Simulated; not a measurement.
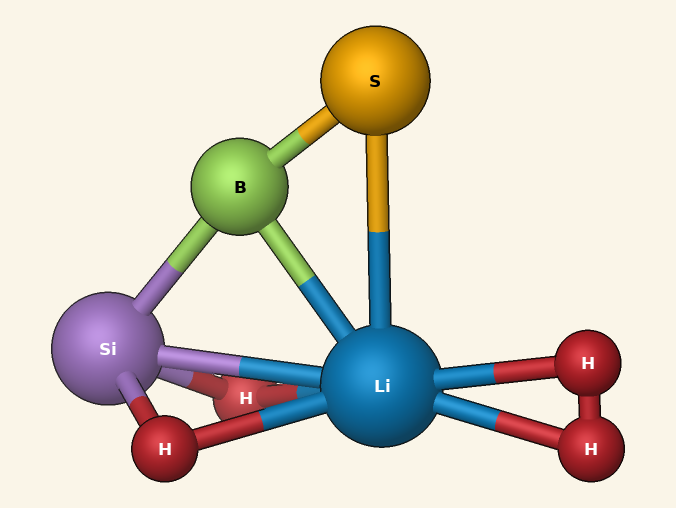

The picture comes from a calculation with the program.

Q: Count the atoms of each element.

A: BH₄LiSSi, 8 atoms: 1 boron, 4 hydrogen, 1 lithium, 1 sulfur and 1 silicon.

Q: Count the bonded pairs by element.

A: 4 Li–H, 2 Si–H, 1 Li–Si, 1 B–Li, 1 B–S, 1 H–H, 1 Li–S, 1 B–Si. Sticks follow a distance rule.

The run behind this (8 atoms in its input) took 65 s of wall time on 2 threads of Arm Neoverse V2. The host was shared, so the time is rough. The program was a development build.
